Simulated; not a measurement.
```yaml
crystal:
  periodic: [false, false, false]
  atoms:
    - {symbol: C, position_ang: [0.478514, -0.225885, 0.444390]}
    - {symbol: N, position_ang: [0.315602, 0.646832, -0.335368]}
    - {symbol: H, position_ang: [-0.238262, -1.111176, 0.836546]}
    - {symbol: H, position_ang: [-0.534967, 0.708338, -0.959432]}
basis:
  gaussian: {orbitals: def2-TZVPP}
magnetization: {spin_polarized: true, initial_magnetization: 1}
hamiltonian: {xc: pbe, dispersion: d4}
output: {forces: true}
```

Geometry: atoms displaced at random (about 0.06 Å) from a stationary point of PBE0-D4.

What structure does this define?

The molecule is CH2N. Its SMILES string is `[H]/[C]=N\[H]`. It is an open-shell species. All atoms lie on one plane. Coordination: 1 C bent; 1 N bent.

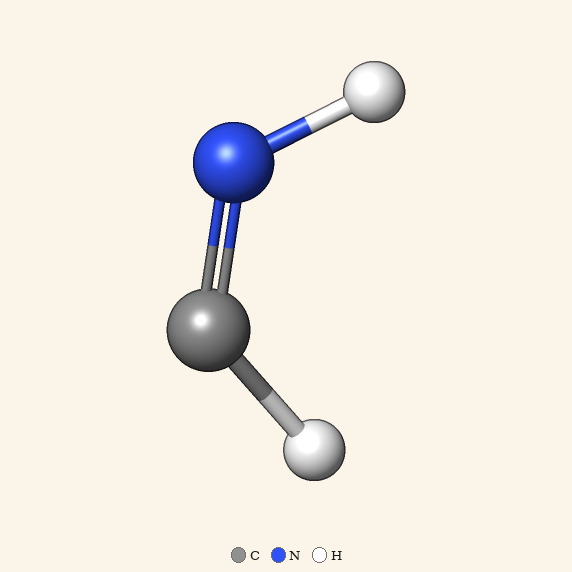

(Drawn from a calculation with the program.)

Run time: the PBE-D4/def2-TZVPP run behind this (4 atoms in its input) took 0.65 s on 2 threads (processor not recorded). The program was a development build.
